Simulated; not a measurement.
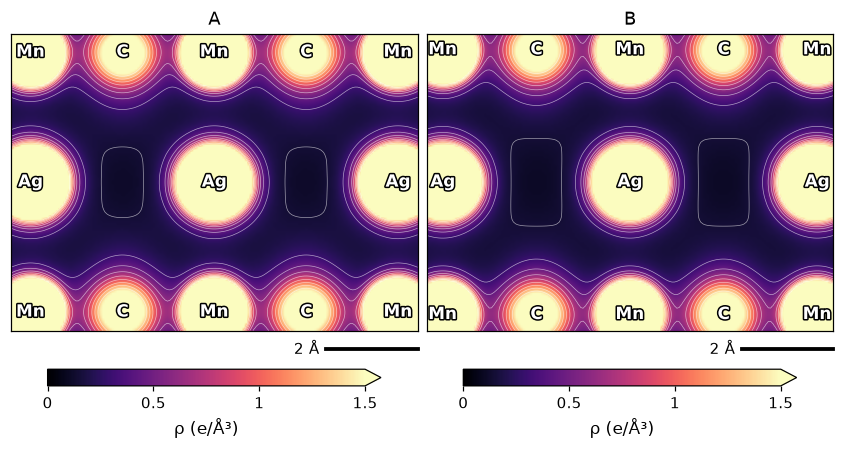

Mn3AgC. The valence electron density of two cells that differ in size, on the (110) plane of each (indices in the axes of the calculation cell), at one length scale and on one colour scale; one has 12.9 and the other 13.6 Å³ an atom.

All numbers below come from an electronic-structure code, DFT PBE, scalar-relativistic, plane waves, PAW.

Which panel shows the smaller cell, and what does the compression change?

Panel A is the smaller cell, by 5 % in volume. From the larger cell to the smaller, the shortest Mn–Ag contact goes from 2.89 to 2.83 Å, and the density at its midpoint from 0.21 to 0.23 e/Å³; Mn–C goes from 2.04 to 2.00 Å, and the density at its midpoint from 0.62 to 0.67 e/Å³; the pressure goes from −10 to −5 GPa; the largest moment (Mn) goes from 2.8 to 2.6 μB.

Two timed runs behind this (PBE single point; inputs of 5 atoms) needed 31 s of wall time each, on one thread of Arm Neoverse V1. The hosts were shared with other jobs. The program was a development build.
